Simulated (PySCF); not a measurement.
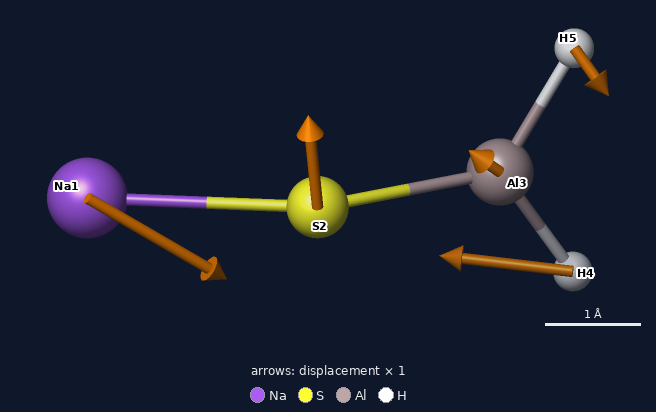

This is a relaxation of NaAlH₂S. The starting structure is drawn; orange arrows show the displacements, at their true length. The two geometries are superimposed by the best rigid fit.

Style: ball-and-stick. Shown at a tilt.

Computed with RKS PBE0-D4/def2-TZVP, density fitting (PySCF). 

What happened in the run?

The energy falls by 38.2 kJ/mol in 23 geometry steps. The largest move after the best rigid fit is that of Na1, 1.87 Å. By element the largest moves are Na 1.87 Å, H 1.42 Å, S 1.17 Å, Al 0.47 Å. Among the contacts that change: Na1–H4 5.353 → 2.354 Å, Na1–Al3 4.387 → 2.919 Å, Na1–S2 2.439 → 2.552 Å, Al3–H4 1.547 → 1.649 Å. New bonds form, among them: Na1–H4 (5.35 → 2.35 Å). Among the angles between lasting bonds that change: Na1–S2–Al3 149.0° → 77.0°, S2–Al3–H5 122.4° → 133.2°, S2–Al3–H4 122.6° → 112.1°. Among other motions, torsion angles change about S2–Al3 by about 90°.

Cost: the PBE0-D4/def2-TZVP relaxation behind this (5 atoms in its input) took 2.4 min of wall time on 2 threads of Arm Neoverse V2. The host was shared, so the time is rough.
